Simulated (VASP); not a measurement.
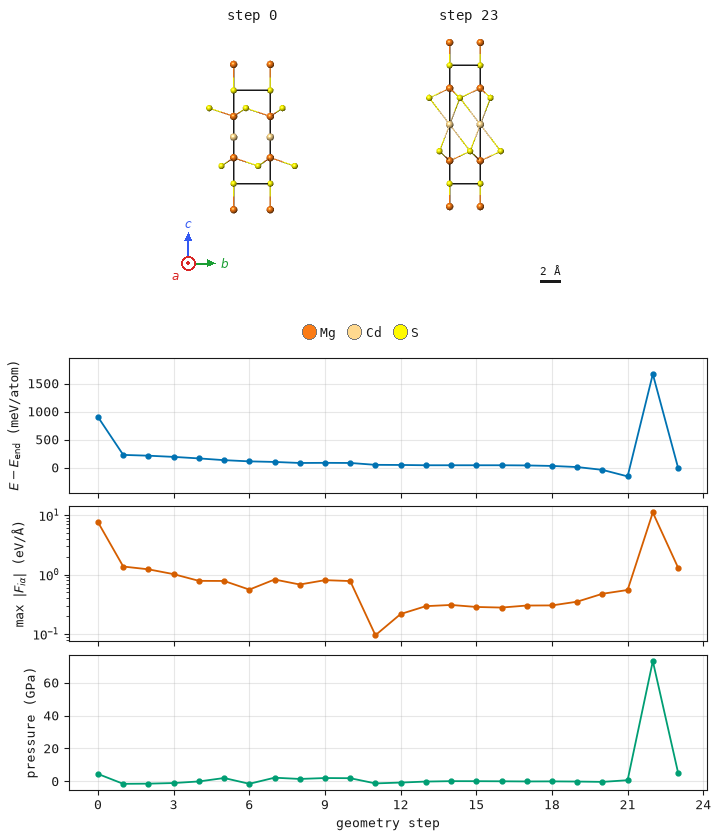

First and last geometry of a relaxation of a crystal of Mg₂CdS₃ (a generated structure, set up in P-3m1), with the history of the run. A ball-and-stick model of the cell of the calculation, seen along the a axis.

The run lets cell and atoms move.

Level of theory: Kohn-Sham DFT of a periodic cell, PBE, VASP PAW PBE potentials, recommended in VASP 6.6.1.

The input:
```
ALGO = Fast ; EDIFF = 1E-4
EDIFFG = -0.08 ; ENCUT = 520
GGA = PE ; IBRION = 2
ISIF = 3 ; ISMEAR = 0
LASPH = True ; LCHARG = False
LREAL = False ; LWAVE = False
NELM = 60 ; NSW = 24
PREC = Normal ; SIGMA = 0.15
```

Command:
```bash
cat potpaw_PBE.64/Mg/POTCAR potpaw_PBE.64/Cd/POTCAR potpaw_PBE.64/S/POTCAR > POTCAR
mpirun -np 1 vasp_std > vasp.out
```

Read the history and describe the run.

The relaxation stopped without meeting its thresholds, so the last structure isn't shown to be converged. The largest moves relative to the cell, 1.04 Å, are those of Mg and S atoms. By element the largest moves are Mg 1.04 Å, S 1.04 Å. Cd stays in place. Cell: a = b 4.351 → 3.638 Å (−16.4 %), c 9.587 → 12.163 Å (+26.9 %). Volume −11.3 %. Near-neighbour distances that change, for instance: Cd–Mg 2.122 → 3.732 Å, Cd–S 3.894 → 3.452 Å, Mg–S 2.653 → 2.323 Å, Mg–S 2.671 → 2.349 Å. Bond angles that change, for instance: S–Mg–S 71.2° → 115.3°, Mg–S–Mg 110.2° → 103.0°, S–Mg–S 110.2° → 103.0°. The space group stays P-3m1 (No. 164). After 23 geometry steps the energy has fallen by 901 meV per atom. Largest force component: 7.6 eV/Å at the start, 1.3 eV/Å at the end. Pressure: 4.48 GPa at the start and 5.38 GPa at the end. At step 22 the optimiser overshot: the energy rose above the start, and later steps came back. The volume changes by over a tenth within one run on a fixed set of plane waves, so the end point should be relaxed again from the new cell. It ran on 1 thread of Intel(R) Xeon(R) Platinum 8259CL CPU @ 2.50GHz (Skylake/Cascade Lake), on a shared host.

The PBE cell relaxation behind this (6 atoms in its input) lasted 5.9 min of wall time on one MPI rank of Intel Xeon Platinum 8259CL (Skylake/Cascade Lake). The machine was shared, so the time is rough.
